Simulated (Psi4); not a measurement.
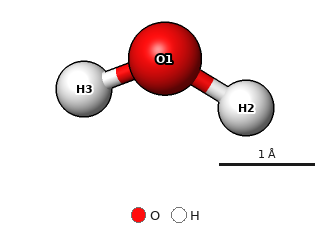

Fig. 1: The input geometry (ball-and-stick view, seen at a tilt; atoms are numbered from 1 in the order of the input).

# Single-point calculation, with input and output: H$_{2}$O (charge +1) (part 1 of 2)

H$_{2}$O, charge +1, multiplicity 2, SMILES [OH2+], computed with CCSD(T)/6-31++G**, UHF (Psi4 1.11).

The geometry comes from this level: GFN2-xTB.

## The input (h2o.py)
```python
import psi4

psi4.set_memory(1600000000)
psi4.set_num_threads(1)
psi4.set_output_file('run.log', False)

with open('h2o.xyz') as f:
    atoms = ''.join(f.readlines()[2:])
molecule = psi4.geometry('1 2\n' + atoms + 'symmetry c1')

psi4.set_options({
    'basis': '6-31++G**',
    'reference': 'uhf',
    'freeze_core': True,
    'scf_type': 'df',
    'cc_type': 'df',
    'qc_module': 'occ',
    'diis_max_vecs': 3,
})

energy_value = psi4.energy('ccsd(t)')
print(f'ccsd(t) energy: {energy_value:.10f} Eh')
for k, v in sorted(psi4.core.scalar_variables().items()):
    print(f'{k:45s} {v:18.10f}')
```

## File h2o.xyz
```
3
H2O
O     -0.257730     0.170410    -0.119700
H      0.490020     0.658280     0.340630
H     -0.232290    -0.828700    -0.220940
```

Hardware: 1 thread of Intel Xeon @ 2.50GHz (Skylake/Cascade Lake), 128 GiB of memory available, shared host.

Launched with:
```bash
python h2o.py
```

## Output
```
h
    h
    h

    -----------------------------------------------------------------------

    Memory:     1.5 GiB
    Threads:    1
                ecpint, einsums, f̶o̶r̶t̶e̶, gauxc, gcp, g̶d̶m̶a̶, geometric, g̶p̶u̶_̶d̶f̶c̶c̶,
                i̶n̶t̶e̶g̶r̶a̶t̶o̶r̶x̶x̶, i̶p̶i̶, libefp, m̶d̶i̶, m̶p̶2̶d̶, m̶r̶c̶c̶, ooo,
                o̶p̶e̶n̶f̶e̶r̶m̶i̶o̶n̶p̶s̶i̶4̶, pcmsolver, p̶s̶i̶4̶f̶o̶c̶k̶c̶i̶, p̶s̶i̶x̶a̶s̶,
                p̶y̶e̶i̶n̶s̶u̶m̶s̶, r̶e̶s̶p̶, s̶i̶m̶i̶n̶t̶, s̶n̶s̶m̶p̶2̶,
                v̶2̶r̶d̶m̶_̶c̶a̶s̶s̶c̶f̶

    For method 'CCSD(T)', SCF Algorithm Type (re)set to DISK_DF.

   => Loading Basis Set <=

    Name: 6-31++G**
    Role: ORBITAL
    Keyword: BASIS

         ---------------------------------------------------------
                                   SCF
                              UHF Reference
                        1 Threads,   1525 MiB Core
         ---------------------------------------------------------

  ==> Geometry <==

    Molecular point group: c1
    Full point group: Cs

    Geometry (in Angstrom), charge = 1, multiplicity = 2:

       Center              X                  Y                   Z               Mass
    ------------   -----------------  -----------------  -----------------  -----------------
         O           -0.047616097580     0.028753939879     0.000000000000    15.994914619570
         H            0.829078701847     0.519118229929    -0.000000000000     1.007825032230
         H           -0.073376679214    -0.975464121965     0.000000000000     1.007825032230

  Running in c1 symmetry.

  Rotational constants: A =     38.12155  B =     10.97482  C =      8.52155 [cm^-1]
  Rotational constants: A = 1142855.41176  B = 329016.96555  C = 255469.71696 [MHz]
  Nuclear repulsion =    8.731733477257922

  Charge       = 1
  Multiplicity = 2
  Electrons    = 9
  Nalpha       = 5
  Nbeta        = 4

  ==> Algorithm <==

  SCF Algorithm Type is DISK_DF.
  DIIS enabled.
  MOM disabled.
  Fractional occupation disabled.
  Guess Type is SAD.
  Energy threshold   = 1.00e-08
  Density threshold  = 1.00e-08
  Integral threshold = 1.00e-12

  ==> Primary Basis <==

  Basis Set: 6-31++G**
    Blend: 6-31++G**
    Number of shells: 16
    Number of basis functions: 31
    Number of Cartesian functions: 31
    Spherical Harmonics?: false
    Max angular momentum: 2

   => Loading Basis Set <=

    Name: (6-31++G** AUX)
    Role: JKFIT
    Keyword: DF_BASIS_SCF

  ==> Integral Setup <==

  ==> DiskDFJK: Density-Fitted J/K Matrices <==

    J tasked:                  Yes
    K tasked:                  Yes
    wK tasked:                  No
    Integrals threads:           1
    Memory [MiB]:             1144
    Algorithm:                Core
    Integral Cache:           SAVE
    Schwarz Cutoff:          1E-12
    Fitting Condition:       1E-10

   => Auxiliary Basis Set <=

  Basis Set: (6-31++G** AUX)
    Blend: AUG-CC-PVDZ-JKFIT
    Number of shells: 52
    Number of basis functions: 171
    Number of Cartesian functions: 171
    Spherical Harmonics?: false
    Max angular momentum: 3

  Minimum eigenvalue in the overlap matrix is 1.3439469386E-02.
  Reciprocal condition number of the overlap matrix is 2.2107736081E-03.
    Using symmetric orthogonalization.

  ==> Pre-Iterations <==

  SCF Guess: Superposition of Atomic Densities via on-the-fly atomic UHF (no occupation information).

   -------------------------
    Irrep   Nso     Nmo
   -------------------------
     A         31      31
   -------------------------
    Total      31      31
   -------------------------

  ==> Iterations <==

                           Total Energy        Delta E     RMS |[F,P]|

   @DF-UHF iter SAD:   -75.38337555571940   -7.53834e+01   0.00000e+00
   @DF-UHF iter   1:   -75.59000922016867   -2.06634e-01   7.84515e-03 DIIS/ADIIS
   @DF-UHF iter   2:   -75.62344506566457   -3.34358e-02   2.25155e-03 DIIS/ADIIS
   @DF-UHF iter   3:   -75.62589400199376   -2.44894e-03   8.84876e-04 DIIS/ADIIS
   @DF-UHF iter   4:   -75.62632930768949   -4.35306e-04   3.05861e-04 DIIS/ADIIS
   @DF-UHF iter   5:   -75.62643243798124   -1.03130e-04   1.40858e-04 DIIS/ADIIS
   @DF-UHF iter   6:   -75.62646032097594   -2.78830e-05   5.69772e-05 DIIS
   @DF-UHF iter   7:   -75.62646537320765   -5.05223e-06   2.11116e-05 DIIS
   @DF-UHF iter   8:   -75.62646597147209   -5.98264e-07   8.00269e-06 DIIS
   @DF-UHF iter   9:   -75.62646602567142   -5.41993e-08   2.75254e-06 DIIS
   @DF-UHF iter  10:   -75.62646603190512   -6.23371e-09   1.28936e-06 DIIS
   @DF-UHF iter  11:   -75.62646603316111   -1.25598e-09   6.66844e-07 DIIS
   @DF-UHF iter  12:   -75.62646603362279   -4.61682e-10   3.89031e-07 DIIS
   @DF-UHF iter  13:   -75.62646603380352   -1.80734e-10   2.02411e-07 DIIS
   @DF-UHF iter  14:   -75.62646603386247   -5.89466e-11   8.17236e-08 DIIS
   @DF-UHF iter  15:   -75.62646603387195   -9.47864e-12   3.52581e-08 DIIS
   @DF-UHF iter  16:   -75.62646603387347   -1.52056e-12   1.22220e-08 DIIS
   @DF-UHF iter  17:   -75.62646603387357   -9.94760e-14   6.36712e-09 DIIS
  Energy and wave function converged.

  ==> Post-Iterations <==

   @Spin Contamination Metric:   7.463782790E-03
   @S^2 Expected:                7.500000000E-01
   @S^2 Observed:                7.574637828E-01
   @S   Expected:                5.000000000E-01
   @S   Observed:                5.000000000E-01

    Orbital Energies [Eh]
    ---------------------

    Alpha Occupied:

       1A    -21.130757     2A     -1.873151     3A     -1.207722
       4A     -1.112677     5A     -1.052756

    Alpha Virtual:

       6A     -0.185722     7A     -0.117717     8A     -0.022417
       9A     -0.011468    10A     -0.004677    11A      0.039473
      12A      0.076817    13A      0.078816    14A      0.799521
      15A      0.807362    16A      0.921766    17A      0.970624
      18A      1.064706    19A      1.198186    20A      1.282334
      21A      1.453562    22A      1.478391    23A      1.996302
      24A      2.038100    25A      2.377775    26A      2.413226
      27A      2.556159    28A      2.789224    29A      3.288498
      30A      3.394880    31A      4.000384

    Beta Occupied:

       1A    -21.086111     2A     -1.710949     3A     -1.170807
       4A     -0.999529

    Beta Virtual:

       5A     -0.313369     6A     -0.177107     7A     -0.114126
       8A     -0.005958     9A      0.003561    10A      0.029485
      11A      0.046120    12A      0.078712    13A      0.083939
      14A      0.815256    15A      0.815970    16A      0.991561
      17A      1.075136    18A      1.089757    19A      1.224422
      20A      1.351786    21A      1.503052    22A      1.560253
      23A      1.994294    24A      2.103326    25A      2.399426
      26A      2.420183    27A      2.591215    28A      2.792390
      29A      3.303529    30A      3.404992    31A      4.032581

    Final Occupation by Irrep:
              A
    DOCC [     4 ]
    SOCC [     1 ]
    NA   [     5 ]
    NB   [     4 ]

  @DF-UHF Final Energy:   -75.62646603387357

   => Energetics <=

    Nuclear Repulsion Energy =              8.7317334772579223
    One-Electron Energy =                -117.3719387964372061
    Two-Electron Energy =                  33.0137392853057179
    Total Energy =                        -75.6264660338735695

  UHF NO Occupations:
  HONO-2 :    3  A 1.9990519
  HONO-1 :    4  A 1.9977018
  HONO-0 :    5  A 1.0000000
  LUNO+0 :    6  A 0.0022982
  LUNO+1 :    7  A 0.0009481
  LUNO+2 :    8  A 0.0004883
  LUNO+3 :    9  A 0.0000005

Computation Completed

Properties will be evaluated at   0.000000,   0.000000,   0.000000 [a0]

Properties computed using the SCF density matrix

 Multipole Moments:

 ------------------------------------------------------------------------------------
     Multipole            Electronic (a.u.)      Nuclear  (a.u.)        Total (a.u.)
 ------------------------------------------------------------------------------------

 L = 1.  Multiply by 2.5417464519 to convert [e a0] to [Debye]
 Dipole X            :          0.0733181            0.7082188            0.7815369
 Dipole Y            :         -0.0442860           -0.4276722           -0.4719581
 Dipole Z            :         -0.0000000           -0.0000000           -0.0000000
 Magnitude           :                                                    0.9129866

 ------------------------------------------------------------------------------------

	total time  =          1 seconds =       0.02 minutes
  Constructing Basis Sets for DFOCC...

   => Loading Basis Set <=

    Name: (6-31++G** AUX)
    Role: JKFIT
    Keyword: DF_BASIS_SCF

   => Loading Basis Set <=

    Name: (6-31++G** AUX)
    Role: RIFIT
    Keyword: DF_BASIS_CC

  Module DFOCC Options:
  ----------------------------------------------------------------------------
  ACTIVE                        => (empty)
  BASIS_RELATIVISTIC            => (empty)
  BENCH                         => (empty)
  CC_DIIS_MAX_VECS              => (empty)
  CC_DIIS_MIN_VECS              => (empty)
  CC_LAMBDA                     => (empty)
  CC_MAXITER                    => (empty)
  CC_TYPE                       => DF              !
  CHOLESKY                      => FALSE           !
  CHOLESKY_TOLERANCE            => (empty)
  CI_TYPE                       => (empty)
  COMPUT_S2                     => (empty)
  CUBEPROP_BASIS_FUNCTIONS      => (empty)
  CUBEPROP_FILEPATH             => (empty)
  CUBEPROP_ISOCONTOUR_THRESHOLD => (empty)
  CUBEPROP_ORBITALS             => (empty)
  CUBEPROP_TASKS                => (empty)
  CUBIC_BASIS_TOLERANCE         => (empty)
  CUBIC_BLOCK_MAX_POINTS        => (empty)
  CUBIC_GRID_OVERAGE            => (empty)
  CUBIC_GRID_SPACING            => (empty)
  CUTOFF                        => (empty)
  DDX                           => (empty)
  DEBUG                         => (empty)
  DERTYPE                       => (empty)
  DF_BASIS_CC                   => (empty)
  DIE_IF_NOT_CONVERGED          => (empty)
  DKH_ORDER                     => (empty)
  DOCC                          => (empty)
  DO_DIIS                       => (empty)
  DO_LEVEL_SHIFT                => (empty)
  DO_SCS                        => FALSE           !
  DO_SOS                        => FALSE           !
  E3_SCALE                      => (empty)
  EKT_IP                        => (empty)
  EXTERNAL_POTENTIAL_SYMMETRY   => (empty)
  E_CONVERGENCE                 => 1e-06           !
  FREEZE_CORE                   => 1               !
  FREEZE_CORE_POLICY            => (empty)
  FROZEN_DOCC                   => (empty)
  FROZEN_UOCC                   => (empty)
  HESS_TYPE                     => (empty)
  INTEGRAL_CUTOFF               => (empty)
  INTEGRAL_PACKAGE              => (empty)
  LEVEL_SHIFT                   => (empty)
  LINEQ_SOLVER                  => (empty)
  LITERAL_CFOUR                 => (empty)
  LS_THC_BASIS_TOLERANCE        => (empty)
  LS_THC_DF                     => (empty)
  LS_THC_PRUNING_SCHEME         => (empty)
```

Time and hardware: the Psi4 run behind this (3 atoms in its input) needed 4.2 s on one thread of Intel Xeon Platinum 8259CL (Skylake/Cascade Lake). The machine was shared with other jobs.
